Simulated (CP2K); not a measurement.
**SnNH4Cl (SMILES [NH2][SnH2][Cl]): PBE0/TZV2P-MOLOPT-PBE0-GTH (core potential)**

What is the energy change on altering one bond length of SnNH4Cl at PBE0/TZV2P-MOLOPT-PBE0-GTH (core potential)? 

The results are computed with CP2K 2026.2.

3 further runs of the same task are left out: 2 that didn't finish, 1 set aside as unsound or not needed.

## 1. Starting point

SnNH4Cl has 7 atoms, charge 0, and is taken as a singlet. As SMILES, `[NH2][SnH2][Cl]`. The shape is that of a PBE0-D4/def2-TZVP optimisation. This is one conformer, not always the lowest.

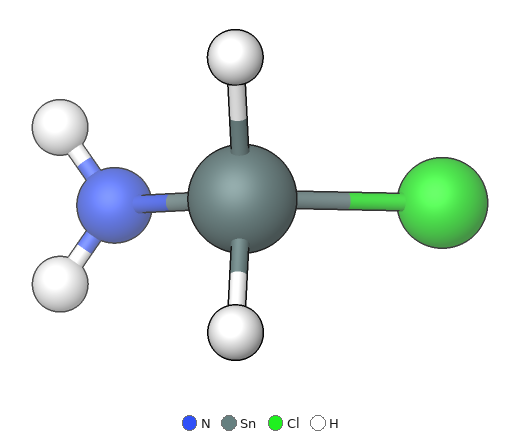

Viewed from a chosen angle; nitrogen blue, tin teal, chlorine green, hydrogen white.

## 2. The energy at PBE0/TZV2P-MOLOPT-PBE0-GTH (core potential)

Contents of qs.inp:

```
&global
    project qs
    run_type ENERGY
    print_level MEDIUM
&end global

&force_eval
    method Quickstep
    &dft
        basis_set_file_name BASIS_MOLOPT_UZH
        basis_set_file_name BASIS_ADMM_UZH
        potential_file_name POTENTIAL_UZH
        &qs
            method GPW
            eps_default 1.0E-10
        &end qs
        # real-space grids
        &mgrid
            cutoff 400
            rel_cutoff 50
            ngrids 4
        &end mgrid
        &poisson
            periodic NONE
            poisson_solver MULTIPOLE
        &end poisson
        &scf
            scf_guess ATOMIC
            eps_scf 1.0E-06
            max_scf 100
            added_mos 5
            &diagonalization
                algorithm STANDARD
            &end diagonalization
            &mixing
                method DIRECT_P_MIXING
                alpha 0.4
            &end mixing
        &end scf
        # functional
        &xc
            &xc_functional
                &pbe
                    scale_x 0.75
                    scale_c 1.0
                &end pbe
            &end xc_functional
            &hf
                fraction 0.25
                &screening
                    eps_schwarz 1.0E-09
                &end screening
                &memory
                    max_memory 1050
                &end memory
            &end hf
        &end xc
        &auxiliary_density_matrix_method
            admm_type ADMMS
            exch_correction_func PBEX
        &end auxiliary_density_matrix_method
        &print
            &moments
                periodic F
                reference COM
                max_moment 1
            &end moments
            &mo ON
                energies T
                occupation_numbers T
                ndigits 6
                &each
                    qs_scf 0
                &end each
                add_last NUMERIC
            &end mo
            &hirshfeld OFF
            &end hirshfeld
        &end print
    &end dft
    &subsys
        # vacuum box
        &cell
            abc 10.8 10.1 10.6
            periodic NONE
        &end cell
        &coord
            SCALED T
            N    0.40025463   0.55527228   0.42066038
            Sn   0.54239352   0.56136139   0.54182075
            Cl   0.56869907   0.34602475   0.61747170
            H    0.32333796   0.60533168   0.44600943
            H    0.42029167   0.57361881   0.32935849
            H    0.50632870   0.65397525   0.67064151
            H    0.67666204   0.59852970   0.46589623
        &end coord
        &kind N
            basis_set ORB TZV2P-MOLOPT-PBE0-GTH-q5
            basis_set AUX_FIT admm-tzp-q5
            potential GTH-PBE0-q5
        &end kind
        &kind Sn
            basis_set ORB TZV2P-MOLOPT-PBE0-GTH-q4
            basis_set AUX_FIT admm-tzp-q4
            potential GTH-PBE0-q4
        &end kind
        &kind Cl
            basis_set ORB TZV2P-MOLOPT-PBE0-GTH-q7
            basis_set AUX_FIT admm-tzp-q7
            potential GTH-PBE0-q7
        &end kind
        &kind H
            basis_set ORB TZV2P-MOLOPT-PBE0-GTH-q1
            basis_set AUX_FIT admm-tzp-q1
            potential GTH-PBE0-q1
        &end kind
    &end subsys
&end force_eval
```

Started as:

```bash
OMP_NUM_THREADS=1 cp2k.psmp qs.inp > qs.out
```

Standard output:

```text
CP2K| version string:                                       CP2K version 2026.2
[...]
 GLOBAL| Method name                                                        CP2K
[...]
 GLOBAL| Run type                                                         ENERGY
[...]
 DFT| Spin restricted Kohn-Sham (RKS) calculation                            RKS
 DFT| Multiplicity                                                             1
[...]
 DFT| Charge                                                                   0
[...]
 FUNCTIONAL| PBE:
 QS| Method:                                                                 GPW
[...]
 QS| Density cutoff [a.u.]:                                                200.0
[...]
 QS| Relative density cutoff [a.u.]:                                        25.0
[...]
                             - Atoms:                                          7
[...]
                             - Spherical basis functions:                    143
[...]
 Number of electrons:                                                         20
[...]
     1 P_Mix/Diag. 0.40E+00    3.6     3.40827228       -28.8193980274 -2.88E+01
[...]
    16 DIIS/Diag.  0.29E-06    2.4     0.00000019       -30.7957780611 -3.09E-12
  *** SCF run converged in    16 steps ***
[...]
  Overlap energy of the core charge distribution:               0.00000134098271
  Self energy of the core charge distribution:                -71.41684981598929
  Core Hamiltonian energy:                                     18.53261781744577
  Hartree energy:                                              29.98396047175709
  Exchange-correlation energy:                                 -6.08750663286516
  Hartree-Fock Exchange energy:                                -1.80800124240317
  Total energy:                                               -30.79577806107206
[...]
                     Mulliken Population Analysis
 #  Atom  Element  Kind  Atomic population                           Net charge
       1     N        1          5.505027                             -0.505027
       2     Sn       2          3.131877                              0.868123
       3     Cl       3          7.452639                             -0.452639
       4     H        4          0.900114                              0.099886
       5     H        4          0.899925                              0.100075
       6     H        4          1.055229                             -0.055229
       7     H        4          1.055188                             -0.055188
 # Total charge                             20.000000                  0.000000
[...]
  Dipole moment [Debye]
    X= -0.3842356E+00 Y=  0.3369100E+01 Z= -0.1202964E+01  Total=      3.5979988
 ENERGY| Total FORCE_EVAL ( QS ) energy [hartree]            -30.795778061072060
[...]
```

Run time: 43 s. Hardware: 1 thread of Arm Neoverse V2, shared host; peak memory 1 GiB.

## 3. The distorted shape at the same level

Contents of molecule.xyz:

```xyz
7

N     -0.723573    -0.171790    -0.915816
Sn     0.811527    -0.110290     0.368484
Cl     1.095627    -2.285190     1.170384
H     -1.803500     0.485500    -0.566500
H     -0.507173     0.013510    -1.883616
H      0.422027     0.825110     1.733984
H      2.261627     0.265110    -0.436316
```

Contents of job.inp:

```
&GLOBAL
   PROJECT job
   RUN_TYPE ENERGY
   PRINT_LEVEL MEDIUM
&END GLOBAL
&FORCE_EVAL
   METHOD QS
   &DFT
      BASIS_SET_FILE_NAME BASIS_MOLOPT_UZH
      BASIS_SET_FILE_NAME BASIS_ADMM_UZH
      POTENTIAL_FILE_NAME POTENTIAL_UZH
      CHARGE 0
      MULTIPLICITY 1
      &QS
         METHOD GPW
         EPS_DEFAULT 1.0E-10
      &END QS
      ! real-space grids
      &MGRID
         CUTOFF 400
         REL_CUTOFF 50
         NGRIDS 4
      &END MGRID
      &POISSON
         PERIODIC NONE
         POISSON_SOLVER MULTIPOLE
      &END POISSON
      &SCF
         SCF_GUESS ATOMIC
         EPS_SCF 1.0E-06
         MAX_SCF 30
         &OT ON
            MINIMIZER CG
            PRECONDITIONER FULL_ALL
         &END OT
         &OUTER_SCF
            EPS_SCF 1.0E-06
            MAX_SCF 8
         &END OUTER_SCF
      &END SCF
      ! functional
      &XC
         &XC_FUNCTIONAL
            &PBE
               SCALE_X 0.75
               SCALE_C 1.0
            &END PBE
         &END XC_FUNCTIONAL
         &HF
            FRACTION 0.25
            &SCREENING
               EPS_SCHWARZ 1.0E-09
               SCREEN_ON_INITIAL_P F
            &END SCREENING
            &INTERACTION_POTENTIAL
               POTENTIAL_TYPE COULOMB
            &END INTERACTION_POTENTIAL
            &MEMORY
               MAX_MEMORY 1050
            &END MEMORY
         &END HF
      &END XC
      &AUXILIARY_DENSITY_MATRIX_METHOD
         ADMM_TYPE ADMMS
         EXCH_CORRECTION_FUNC PBEX
      &END AUXILIARY_DENSITY_MATRIX_METHOD
      ! extra output
      &PRINT
         &MOMENTS
            PERIODIC F
            REFERENCE COM
            MAX_MOMENT 1
         &END MOMENTS
         &MO_CUBES
            NLUMO 1
            NHOMO -1
            WRITE_CUBE F
         &END MO_CUBES
         &HIRSHFELD OFF
         &END HIRSHFELD
      &END PRINT
   &END DFT
   &SUBSYS
      ! vacuum box
      &CELL
         ABC [angstrom] 11.1 10.1 10.6
         PERIODIC NONE
      &END CELL
      &TOPOLOGY
         COORD_FILE_NAME molecule.xyz
         COORD_FILE_FORMAT XYZ
         &CENTER_COORDINATES
         &END CENTER_COORDINATES
      &END TOPOLOGY
      &KIND N
         BASIS_SET ORB TZV2P-MOLOPT-PBE0-GTH-q5
         BASIS_SET AUX_FIT admm-tzp-q5
         POTENTIAL GTH-PBE0-q5
      &END KIND
      &KIND Sn
         BASIS_SET ORB TZV2P-MOLOPT-PBE0-GTH-q4
         BASIS_SET AUX_FIT admm-tzp-q4
         POTENTIAL GTH-PBE0-q4
      &END KIND
      &KIND Cl
         BASIS_SET ORB TZV2P-MOLOPT-PBE0-GTH-q7
         BASIS_SET AUX_FIT admm-tzp-q7
         POTENTIAL GTH-PBE0-q7
      &END KIND
      &KIND H
         BASIS_SET ORB TZV2P-MOLOPT-PBE0-GTH-q1
         BASIS_SET AUX_FIT admm-tzp-q1
         POTENTIAL GTH-PBE0-q1
      &END KIND
   &END SUBSYS
&END FORCE_EVAL
```

Started as:

```bash
OMP_NUM_THREADS=1 cp2k.psmp job.inp > job.out
```

Standard output, cut to the lines that bear on the results:

```text
CP2K| version string:                                       CP2K version 2026.2
[...]
 GLOBAL| Method name                                                        CP2K
[...]
 GLOBAL| Run type                                                         ENERGY
[...]
 DFT| Spin restricted Kohn-Sham (RKS) calculation                            RKS
 DFT| Multiplicity                                                             1
[...]
 DFT| Charge                                                                   0
[...]
 FUNCTIONAL| PBE:
 QS| Method:                                                                 GPW
[...]
 QS| Density cutoff [a.u.]:                                                200.0
[...]
 QS| Relative density cutoff [a.u.]:                                        25.0
[...]
                             - Atoms:                                          7
[...]
                             - Spherical basis functions:                    143
[...]
 Number of electrons:                                                         20
[...]
     1 OT CG       0.15E+00    3.6     0.13939029       -28.7953633703 -2.88E+01
[...]
     2 OT CG       0.25E+00    2.4     0.00000033       -30.7527676760 -2.83E-10
  *** SCF run converged in     2 steps ***
[...]
  Overlap energy of the core charge distribution:               0.00000123169399
  Self energy of the core charge distribution:                -71.41684981598929
  Core Hamiltonian energy:                                     18.24645769223529
  Hartree energy:                                              30.20977974958040
  Exchange-correlation energy:                                 -6.01202348735245
  Hartree-Fock Exchange energy:                                -1.78013304612456
  Total energy:                                               -30.75276767595663
[...]
                     Mulliken Population Analysis
 #  Atom  Element  Kind  Atomic population                           Net charge
       1     N        1          5.611013                             -0.611013
       2     Sn       2          3.125634                              0.874366
       3     Cl       3          7.451783                             -0.451783
[...]
  Dipole moment [Debye]
    X= -0.4886748E+00 Y=  0.3397838E+01 Z= -0.1164592E+01  Total=      3.6249666
[...]
 HOMO - LUMO gap [eV] :    6.776412
 ENERGY| Total FORCE_EVAL ( QS ) energy [hartree]            -30.752767675956630
[...]
```

It took 2.1 min on 1 thread of Arm Neoverse V2, shared host; peak memory 1 GiB.

## 4. Outcome

At PBE0/TZV2P-MOLOPT-PBE0-GTH (core potential):

| quantity | value |
| --- | --- |
| first shape: total energy | -30.79578 Eh |
| first shape: dipole moment | 3.60 D |
| first shape: HOMO energy | -7.57 eV |
| first shape: LUMO energy | -0.33 eV |
| first shape: HOMO–LUMO gap | 7.25 eV |
| distorted shape: total energy | -30.75277 Eh |
| distorted shape: dipole moment | 3.62 D |
| distorted shape: HOMO energy | -7.47 eV |
| distorted shape: LUMO energy | -0.70 eV |
| distorted shape: HOMO–LUMO gap | 6.78 eV |
| energy change with the N1–H4 bond stretched from 1.009 to 1.312 Å | 1.170 eV |

**Reading.** With the N1–H4 bond stretched from 1.009 to 1.312 Å the energy rises by 1.17 eV (27 kcal/mol).
